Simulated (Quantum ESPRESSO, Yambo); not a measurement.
# Quasiparticle gap of AlN (honeycomb monolayer) in Yambo, part 2 of 2

Aim: the G0W0 gap of AlN (honeycomb monolayer) on PBE, step by step.

Quantum ESPRESSO 7.5 and Yambo 5.3.0; PBE and many-body steps on it, plane waves. Known limits of the many-body steps: not at the basis limit.

So far. Step 3 (Bands along the symmetry lines): The gap is 2.907 eV, as in the run before at this level. Step 4 (Empty states on the mesh, 6×6×1 mesh, 59 bands): On this mesh the gap is 2.907 eV.

**5. Conversion and set-up**

This step: Yambo 5.3.0; conversion and set-up on PBE, plane waves, norm-conserving pseudopotentials.

The states are converted to the many-body program's format and the q mesh is built.

On the command line:

```console
> (cd o/x.save; p2y > p2y.log; mv SAVE ../..); yambo > setup.log
```

What it wrote:

```text
 Yambo, version 5.3.0

 [02] CORE Variables Setup
 =========================

  [02.01] Unit cells
  ==================

  Cell kind             :  HCP
  Atoms in the cell     :  Al  N
  number of Al atoms    :  1
  number of N  atoms    :  1

  List of atomic masses
  Mass of Al    :  26.98200
  Mass of N     :  14.00700

  List of atomic coordinates    : [cc]
  Al1       : -0.10650E-09   3.4119       13.228      order 1
  N1       :   2.95476   1.70593  13.22808  order 2

  Alat factors          :   5.90951   5.11779  26.45617 [a.u.]
  Direct lattice volume :  800.1307 [a.u.]
  Direct lattice vectors:  A[ 1 ]  A[ 2 ]  A[ 3 ]
   A[ 1 ]:   1.0000     -0.36925E-10   0.0000      [iru]
    5.9095     -0.18897E-09   0.0000      [cc]
   A[ 2 ]: -0.500000  1.000000  0.000000  [iru]
  -2.954756  5.117788  0.000000  [cc]
   A[ 3 ]:  0.000000  0.000000  1.000000  [iru]
    0.00000   0.00000  26.45617  [cc]

  Recip. lattice volume :  0.310012 [a.u.]
  Recip. lattice vectors:  B[ 1 ]  B[ 2 ]  B[ 3 ]
   B[ 1 ]:  1.000000  0.500000  0.000000  [iku]
   1.063232  0.613857 -0.000000  [cc]
   B[ 2 ]:  0.36925E-10   1.0000       0.0000      [iku]
   0.39259E-10   1.2277      -0.0000      [cc]
   B[ 3 ]:  0.000000  0.000000  1.000000  [iku]
  -0.000000 -0.000000  0.237494  [cc]

  [02.02] Symmetries
  ==================

  Inversion symmetry    : yes
  Spatial inversion     : no
  Inversion index       :  13
  K-space Time-reversal : yes
  Magnetic symmetries   : no
  Time-reversal derived K-space symmetries:  13  24
  Group table correct   : yes
  Symmetries units      :  [cc]

   [S  1]:   1.0000      0.17129E-26   0.0000      0.62658E-16   1.0000       0.0000       0.0000       0.0000       1.0000
   [S  2]:  -1.0000      0.63955E-10   0.0000      0.11077E-09   1.0000       0.0000       0.0000       0.0000      -1.0000
   [S  3]: -0.500000  0.866025  0.000000 -0.866025 -0.500000  0.000000  0.000000  0.000000  1.000000
[...]
[S  9]: -0.500000 -0.866025  0.000000  0.866025 -0.500000  0.000000  0.000000  0.000000 -1.000000
   [S 10]: -0.500000  0.866025  0.000000 -0.866025 -0.500000  0.000000  0.000000  0.000000 -1.000000
     [... 12 further rows ...]
   [S*23]: -0.500000 -0.866025 -0.000000 -0.866025  0.500000 -0.000000 -0.000000 -0.000000 -1.000000
   [S*24]: -0.500000  0.866025 -0.000000  0.866025  0.500000 -0.000000 -0.000000 -0.000000 -1.000000

  [02.03] Reciprocal space
  ========================

  nG shells         :   3195
  nG charge         :   65915
  nG WFs            :  10383
  nC WFs            :   8298
  G-vecs. in first 80 shells:  [ Number ]
     1    3    5    7    9   11   17   29   41
    53   55   67   69   81   93   95  107  113
   115  127  139  151  163  175  177  189  195
[...]
777   789   801   825   837   849   861   873
  ...
  Shell energy in first 80 shells:  [ mHa ]
[...]
IBZ K-points                                      :   7
  BZ  K-points                                      :   36

  K/Q-points units:
  rlu = crystal or reduced units; cc = cartesian coordinates; iku = interal k-units

  K [1]          [rlu]:  0.000000  0.000000  0.000000
         WF components:   8153
  K [2]          [rlu]:  0.12950E-26  0.16667       0.0000
         WF components:   8202
  K [3]          [rlu]:  0.59292E-26  0.33333       0.0000
         WF components:   8244
  K [4]          [rlu]:  0.20780E-27 -0.50000       0.0000
         WF components:   8278
  K [5]          [rlu]:  0.166667  0.166667  0.000000
         WF components:   8260
  K [6]          [rlu]:  0.166667  0.333333  0.000000
         WF components:   8267
  K [7]          [rlu]:  0.333333  0.333333  0.000000
         WF components:   8298

  [02.05] Energies & Occupations
  ==============================

  [X] === General ===
  [X] Electronic Temperature                        :  0.000000  0.000000 [eV K]
  [X] Bosonic    Temperature                        :  0.000000  0.000000 [eV K]
  [X] Finite Temperature mode                       : no
  [X] El. density                                   :  0.67472E+23 [cm-3]
  [X] Fermi Level                                   : -3.132213 [eV]

  [X] === Gaps and Widths ===
  [X] Conduction Band Min                           :  2.906608 [eV]
  [X] Valence Band Max                              :  0.000000 [eV]
  [X] Filled Bands                                  :   4
  [X] Empty Bands                                   :    5   59
  [X] Direct Gap                                    :  3.616364 [eV]
  [X] Direct Gap localized at k                     :  1
  [X] Indirect Gap                                  :  2.906608 [eV]
  [X] Indirect Gap between kpts                     :   7   1
  [X] Last valence band width                       :  1.221556 [eV]
  [X] 1st conduction band width                     :  3.104217 [eV]

  E @ K [1]:  [eV]
  -13.66315  -2.25885  -0.70976  -0.70976   2.90661   4.98070   5.37638   7.13080
  occ @ K [1]
[...]
E @ K [2]:  [eV]
[...]
occ @ K [2]
[...]
E @ K [3]:  [eV]
[...]
occ @ K [3]
[...]
E @ K [4]:  [eV]
[...]
occ @ K [4]
[...]
E @ K [5]:  [eV]
[...]
occ @ K [5]
[...]
E @ K [6]:  [eV]
[...]
occ @ K [6]
[...]
E @ K [7]:  [eV]
  -12.09061  -3.83020  -3.60681   0.00000   6.01082   8.07675   8.31382   9.15333
  occ @ K [7]
   2.000000  2.000000  2.000000  2.000000  0.000000  0.000000  0.000000  0.000000

 [03] Transferred momenta grid and indexing
 ==========================================

 IBZ Q-points                                      :   7
 BZ  Q-points                                      :   36

 K/Q-points units:
 rlu = crystal or reduced units; cc = cartesian coordinates; iku = interal k-units

 Q [1]          [rlu]:  0.000000  0.000000  0.000000
 Q [2]          [rlu]:  0.12059E-16  0.16667       0.0000
 Q [3]          [rlu]:  0.24117E-16  0.33333       0.0000
 Q [4]          [rlu]: -0.36176E-16 -0.50000       0.0000
 Q [5]          [rlu]:  0.166667  0.166667  0.000000
 Q [6]          [rlu]:  0.166667  0.333333  0.000000
 Q [7]          [rlu]:  0.333333  0.333333  0.000000

  [03.01] X indexes
  =================

   [03.01.01] Sigma indexes
   ========================

 [06] Game Over & Game summary
```

**6. Screening and self-energy, 6×6×1 mesh, 59 bands, screening to 129.3 eV**

G0W0 replaces the xc potential by the self-energy, built once from these orbitals. Only a window of levels is corrected, while the sums run over the empty bands that the input names.

This step: G0W0 on PBE, plane waves, norm-conserving pseudopotentials.

File gw1.in:

```
HF_and_locXC
gw0
dyson
ppa
em1d
rim_cut
rim_w
RandQpts= 3000000
RandGvec= 100 RL
CUTGeo= "slab z"
RandGvecW= 9 RL
EXXRLvcs= 72 Ry
VXCRLvcs= 288 Ry
Chimod= "HARTREE"
% BndsRnXp
 1 | 59 |
%
NGsBlkXp= 9.5 Ry
% LongDrXp
 1 | 1 | 0 |
%
% GbndRnge
 1 | 59 |
%
DysSolver= "n"
ExtendOut
PPAPntXp= 27.21138 eV
% QPkrange
 1 | 7 | 2 | 8 |
%
```

On the command line:

```console
> OMP_NUM_THREADS=1 mpirun -n 8 yambo -F gw1.in -J gw1 -C gw1 > gw1.log
```

What it wrote:

```text
 Yambo, version 5.3.0

 [02] CORE Variables Setup
 =========================

  [... cell, symmetries and grids as in the set-up ...]

  [02.05] Energies & Occupations
  ==============================

  [X] === General ===
  [X] Electronic Temperature                        :  0.000000  0.000000 [eV K]
  [X] Bosonic    Temperature                        :  0.000000  0.000000 [eV K]
  [X] Finite Temperature mode                       : no
  [X] El. density                                   :  0.67472E+23 [cm-3]
  [X] Fermi Level                                   : -3.132213 [eV]

  [X] === Gaps and Widths ===
  [X] Conduction Band Min                           :  2.906608 [eV]
  [X] Valence Band Max                              :  0.000000 [eV]
  [X] Filled Bands                                  :   4
  [X] Empty Bands                                   :    5   59
  [X] Direct Gap                                    :  3.616364 [eV]
  [X] Direct Gap localized at k                     :  1
  [X] Indirect Gap                                  :  2.906608 [eV]
  [X] Indirect Gap between kpts                     :   7   1
  [X] Last valence band width                       :  1.221556 [eV]
  [X] 1st conduction band width                     :  3.104217 [eV]

 [03] Transferred momenta grid and indexing
 ==========================================

 IBZ Q-points                                      :   7
 BZ  Q-points                                      :   36

 K/Q-points units:
 rlu = crystal or reduced units; cc = cartesian coordinates; iku = interal k-units

 Q [1]          [rlu]:  0.000000  0.000000  0.000000
 Q [2]          [rlu]:  0.12059E-16  0.16667       0.0000
 Q [3]          [rlu]:  0.24117E-16  0.33333       0.0000
 Q [4]          [rlu]: -0.36176E-16 -0.50000       0.0000
 Q [5]          [rlu]:  0.166667  0.166667  0.000000
 Q [6]          [rlu]:  0.166667  0.333333  0.000000
 Q [7]          [rlu]:  0.333333  0.333333  0.000000

 [04] Coloumb potential Random Integration (RIM)
 ===============================================

 Performing RIM of v_slab

  [04.01] RIM initialization
  ==========================

  * Diagonal components only detected *

  8 x (sBL volume)        :  0.068892 [a.u.]
  sBZ random points       :  3000000
  Points outside the sBZ  :  24001124
  RL volume               :  0.310012 [a.u.]
  Integrated volume       :  0.309998 [a.u.]

  [04.02] RIM integrals
  =====================

  Gamma point sphere radius             :  0.048045 [a.u.]
  Points outside the sphere             :  2398760
  [Int_sBZ(q=0) 1/q^2]*(Vol_sBZ)^(-1/3) =:  7.570297
                                 should be <:  7.795600

  Summary of Coulomb integrals for non-metallic bands |Q|[au] RIM/Bare

  Q [1] 0.100000E-4 0.971099 * Q [2] 0.204619 1.038291
  Q [5] 0.354411 1.035302 * Q [3] 0.409238 1.029725
  Q [6] 0.541371 1.019365 * Q [4] 0.613857 1.015191
  Q [7] 0.708822 1.011721
  Non-periodic chartesian directions : none
  Optical renormalization            :  26.45617 [au]
  Polarizability dimension           : length

 [05] Coloumb potential CutOffslab
 =================================

 Cut directionsZ
 Slab Cutoff:Z
 Symmetry test passed : yes

 [06] Dipoles
 ============

  [06.01] Setup: observables and procedures
  =========================================

 [07] Dynamic Dielectric Matrix (PPA)
 ====================================

 [SLK-Inversion]  Pools        :  2
 [SLK-Inversion]  BLACS grid   :  2  2

 [WR./gw1//ndb.pp]---------------------------------------------------------------
  Brillouin Zone Q/K grids (IBZ/BZ)                :    7   36    7   36
  RL vectors                                       :  10391 [WF]
  Coulomb cutoff potential                         : slab z
  Electronic Temperature                           :  0.000000 [K]
  Bosonic    Temperature                           :  0.000000 [K]
  PPA    diel. fun.  energies                      : Perdew, Burke & Ernzerhof(X)+Perdew, Burke & Ernzerhof(C)
  wavefunctions                                    : Perdew, Burke & Ernzerhof(X)+Perdew, Burke & Ernzerhof(C)
  Global Gauge                                     : length
  X matrix size                                    :   405
  X band range                                     :    1   59
  X e/h energy range                               : -1.000000 -1.000000 [eV]
  X Time ordering                                  : R
  X Hxc Kernel                                     : HARTREE
  X Drude frequency                                :  0.000000  0.000000
  X poles                                          :  100.0000 [o/o]
  RL vectors in the sum                            :  10391
  [r,Vnl] included                                 : yes
  Field direction                                  :  0.707107E-5  0.707107E-5   0.00000
  BZ energy Double Grid                            : no
  BZ energy DbGd points                            : 0
  BZ Q point size factor                           : -1.000000
  X Optical Averaged directions                    : none

 [08] Local Exchange-Correlation + Non-Local Fock
 ================================================

 [VXC] Plane waves :   65915
 [EXS] Plane waves :   8177

 QP @ state[ 1 ] K range:   1   7
 QP @ state[ 1 ] b range:   2   8

 [xc] Functional : Perdew, Burke & Ernzerhof(X)+Perdew, Burke & Ernzerhof(C)
 [xc] LIBXC used to calculate xc functional
  PP Number of Atomic Species                      :  2
  NLCC RL compoments                               :   65915
  PP Number of Atomic Species                      :  2
  NLCC RL compoments                               :   65915

 [xc] E_xc :  -3.386066 [Ha]
      E_xc :  -6.772132 [Ry]

  Local XC kind (lXC) : Perdew, Burke & Ernzerhof(X)+Perdew, Burke & Ernzerhof(C)
  Non-Local XC kind (nlXC) : Hartree-Fock

  Corrections @ K [1] :  [eV]
 <2|nlXC|2> = -16.39750 -0.12803E-16 <2|lXC|2> = -11.72805  0.18882E-15
 <3|nlXC|3> = -21.15371 -0.16790E-16 <3|lXC|3> = -16.86539  0.29271E-30
 <4|nlXC|4> = -21.15371 -0.71893E-17 <4|lXC|4> = -16.86540  0.37763E-15
 <5|nlXC|5> = -3.598248  0.14418E-17 <5|lXC|5> = -6.789750  0.94408E-16
 <6|nlXC|6> = -2.004058 -0.99902E-19 <6|lXC|6> = -4.025297  0.94408E-16
 <7|nlXC|7> = -0.683720 -0.21228E-19 <7|lXC|7> = -1.572871 -0.52352E-23
 <8|nlXC|8> = -1.672967 -0.72740E-18 <8|lXC|8> = -3.750924 -0.63461E-23

  Corrections @ K [2] :  [eV]
 <2|nlXC|2> = -20.04275 -0.95074E-17 <2|lXC|2> = -15.43544 -0.37763E-15
 <3|nlXC|3> = -16.60283  0.46969E-17 <3|lXC|3> = -12.08173 -0.18882E-15
 <4|nlXC|4> = -21.01015 -0.78885E-17 <4|lXC|4> = -16.62325  0.18882E-15
[...]
Corrections @ K [3] :  [eV]
[...]
Corrections @ K [4] :  [eV]
[...]
Corrections @ K [5] :  [eV]
[...]
Corrections @ K [6] :  [eV]
[...]
Corrections @ K [7] :  [eV]
[...]
<4|nlXC|4> = -19.00528 -0.58078E-17 <4|lXC|4> = -15.13179 -0.94408E-16
 <5|nlXC|5> = -2.620188  0.45658E-18 <5|lXC|5> = -6.807546  0.47204E-16
 <6|nlXC|6> = -4.396743  0.11997E-17 <6|lXC|6> = -9.319866  0.35403E-16
 <7|nlXC|7> = -2.096071 -0.77537E-19 <7|lXC|7> = -5.986390  0.47204E-16
 <8|nlXC|8> = -5.044630  0.14272E-17 <8|lXC|8> = -10.02617 -0.14161E-15

  [08.01] Hartree-Fock occupations report
  =======================================

  [Hartree-Fock] === General ===
  [Hartree-Fock] Electronic Temperature             :  0.000000  0.000000 [eV K]
  [Hartree-Fock] Bosonic    Temperature             :  0.000000  0.000000 [eV K]
  [Hartree-Fock] Finite Temperature mode            : no
  [Hartree-Fock] El. density                        :  0.67472E+23 [cm-3]
  [Hartree-Fock] Fermi Level                        : -3.132213 [eV]

  [Hartree-Fock] === Gaps and Widths ===
  [Hartree-Fock] Conduction Band Min                :  6.098110 [eV]
  [Hartree-Fock] Valence Band Max                   : -3.873487 [eV]
  [Hartree-Fock] Filled Bands                       :   4
  [Hartree-Fock] Empty Bands                        :    5   59
  [Hartree-Fock] Direct Gap                         :  11.09618 [eV]
  [Hartree-Fock] Direct Gap localized at k          :  1
  [Hartree-Fock] Indirect Gap                       :  9.971598 [eV]
  [Hartree-Fock] Indirect Gap between kpts          :   7   1
  [Hartree-Fock] Last valence band width            :  1.612100 [eV]
  [Hartree-Fock] 1st conduction band width          :  4.100072 [eV]

 [09] Dyson equation: Newton solver
 ==================================

  [09.01] RIM-W interpolation
  ===========================

  [WARNING] RIM-W works only for 2D semiconductors with slab cutoff
  Found compatible q grid: 2D
  q_min[ 1 ]:  0.16667      0.82578E-11   0.0000     [rlu]
   0.166667  0.083333  0.000000 [iku]
  q_min[ 2 ]:  0.12059E-16  0.16667       0.0000     [rlu]
   0.61541E-11  0.16667       0.0000     [iku]
  G-vectors :   9
  G-vectors loaded:   63
  Number of interpolated frequencies:  2

  Evaluating coefficients q = 0
  Evaluating coefficients q = 0

  [09.02] RIM-W integrals
  =======================

  8 x (sBL volume)        :  0.068892 [a.u.]
  sBZ random points       :  3000000
  Points outside the sBZ  :  24001124
  RL volume               :  0.310012 [a.u.]
  Integrated volume       :  0.309998 [a.u.]

  [09.03] RIM integrals
  =====================

  Comparison between head Wc = W - v averages: < Wc > [au] RIM-W/RIM

   < -Wc [Q = 1] > 0.155527E-1 0.779610E-5 * < -Wc [Q = 2] > 0.003130 0.002954
   < -Wc [Q = 3] > 0.541265E-3 0.528664E-3 * < -Wc [Q = 4] > 0.174883E-3 0.172316E-3
   < -Wc [Q = 5] > 0.800068E-3 0.778518E-3 * < -Wc [Q = 6] > 0.254895E-3 0.251423E-3
   < -Wc [Q = 7] > 0.120450E-3 0.119682E-3

  Comparison between head Wc = W - v averages: < Wc > [au] RIM-W/RIM

   < -Wc [G = 1,G`=0] > 0.155527E-1 0.779610E-5 * < -Wc [G = 2,G`=0] >-0.001805 0.000000
   < -Wc [G = 3,G`=0] >-0.001805 0.000000 * < -Wc [G = 4,G`=0] > 0.158101E-3  0.00000
   < -Wc [G = 5,G`=0] > 0.158101E-3  0.00000 * < -Wc [G = 6,G`=0] >-0.685516E-4  0.00000
   < -Wc [G = 7,G`=0] >-0.685516E-4  0.00000 * < -Wc [G = 8,G`=0] > 0.387502E-5  0.00000
   < -Wc [G = 9,G`=0] > 0.387502E-5  0.00000

 [10] G0W0 (W PPA)
 =================

 [  GW  ] Bands range     :    1   59
 [GW/PPA] G damping       :  0.100000 [eV]

 QP @ state[ 1 ] K range:   1   7
 QP @ state[ 1 ] b range:   2   8

  Sc/G bands                                       :    1   59
  Sc/G damping                                     :  0.100000 ev
  Sc bands terminator                              : no
  Sx RL components                                 :   8177

  QP @ state[ 1 ] K range                          :   1   7
  QP @ state[ 1 ] b range                          :   2   8
  GF energies kind                                 : Perdew, Burke & Ernzerhof(X)+Perdew, Burke & Ernzerhof(C)
  GF WF`s kind                                     : Perdew, Burke & Ernzerhof(X)+Perdew, Burke & Ernzerhof(C)
  Xs energies kind                                 : Perdew, Burke & Ernzerhof(X)+Perdew, Burke & Ernzerhof(C)
  Xs WF`s kind                                     : Perdew, Burke & Ernzerhof(X)+Perdew, Burke & Ernzerhof(C)

 [14] Game Over & Game summary
```

Numbers from this step:

```
G0W0 gap on the mesh                         : 5.058 eV
starting gap on the mesh                     : 2.907 eV
k of the valence top                         : 0.3333, 0.3333, 0
k of the conduction bottom                   : 0, 0, 0
least direct G0W0 gap on the computed points : 5.670 eV
Z at the valence top                         : 0.7905
Z at the conduction bottom                   : 0.8662
```

The gap on the mesh goes from 2.91 eV to 5.06 eV, a correction of +2.15 eV.

Limits: finite bands, cutoff and mesh. v1 is the top filled band, c1 the lowest empty one. Levels before and after the correction, in eV, zero at the valence-band top of each column:

```csv
,conduction bottom,valence top
Kohn-Sham,2.91,0.00
G0W0,5.06,0.00
```

```csv
,level,energy (eV)
Kohn-Sham,Γ v3,-2.259
Kohn-Sham,Γ v2-v1,-0.710
Kohn-Sham,Γ c1,2.907
Kohn-Sham,Γ c2,4.981
Kohn-Sham,Γ c3,5.376
Kohn-Sham,Γ c4,7.131
Kohn-Sham,(0.333 0.333 0) v3,-3.830
Kohn-Sham,(0.333 0.333 0) v2,-3.607
Kohn-Sham,(0.333 0.333 0) v1,0.000
Kohn-Sham,(0.333 0.333 0) c1,6.011
Kohn-Sham,(0.333 0.333 0) c2,8.077
Kohn-Sham,(0.333 0.333 0) c3,8.314
Kohn-Sham,(0.333 0.333 0) c4,9.153
G0W0,Γ v3,-2.934
G0W0,Γ v2-v1,-0.612
G0W0,Γ c1,5.058
G0W0,Γ c2,6.865
G0W0,Γ c3,6.633
G0W0,Γ c4,8.871
G0W0,(0.333 0.333 0) v3,-4.298
G0W0,(0.333 0.333 0) v2,-4.115
G0W0,(0.333 0.333 0) v1,0.000
G0W0,(0.333 0.333 0) c1,8.253
G0W0,(0.333 0.333 0) c2,10.849
G0W0,(0.333 0.333 0) c3,10.599
G0W0,(0.333 0.333 0) c4,12.111
```

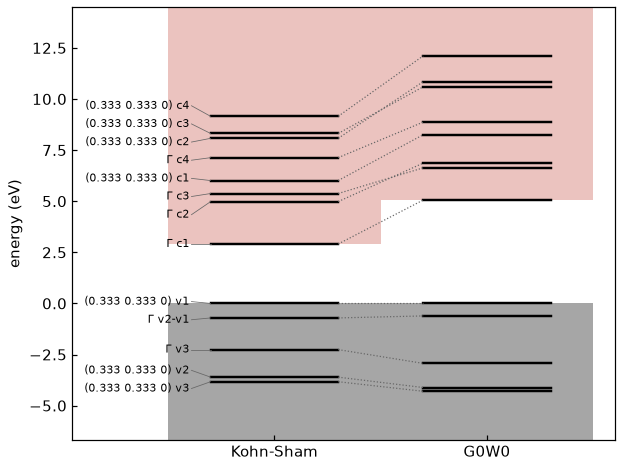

Levels before and after the correction. Shaded: valence and conduction bands.

**7. Where the time went**

Times are wall times on the hardware named with each run, good to a factor of about two.

```csv
step,time,memory (GiB)
ground state,4.5 s,0.6
bands along the symmetry lines,2.4 s,0.52
empty states on the mesh,3.2 s,0.51
```

**8. Outcome**

```yaml
pbe_gap: 2.91 eV, indirect
g0w0_gap_on_the_mesh: 5.06 eV
gw_settings: 6×6×1 mesh, 59 bands, screening to 129.3 eV, Godby-Needs plasmon pole
known_limits: not at the basis limit
```

**Reading.** G0W0 moves the gap on the mesh from 2.91 eV to 5.06 eV (+2.15 eV), with Z of 0.79 and 0.87 at the edges. The dearest step here is «screening and self-energy». Bands and cutoff are finite, so the gap is not at the basis limit. The miss can reach some tenths of an eV and take either sign; the mesh is an error of its own.

[Paths, hosts, dates, memory and timing lines, banners, echoed tables and standing remarks are left out of the program output.]

[Logs are printed without paths, hosts, clocks, repeated set-up lines and the standing remarks that a program may print on its own settings, such as how far it seeks lower states.]

[Runs of the session that timed out or met a known fault of the program may be left out.]

[Hosts, paths, dates, database ids (printed as entryN), source tags and the programs' standing remarks are cut or masked in the printed files.]
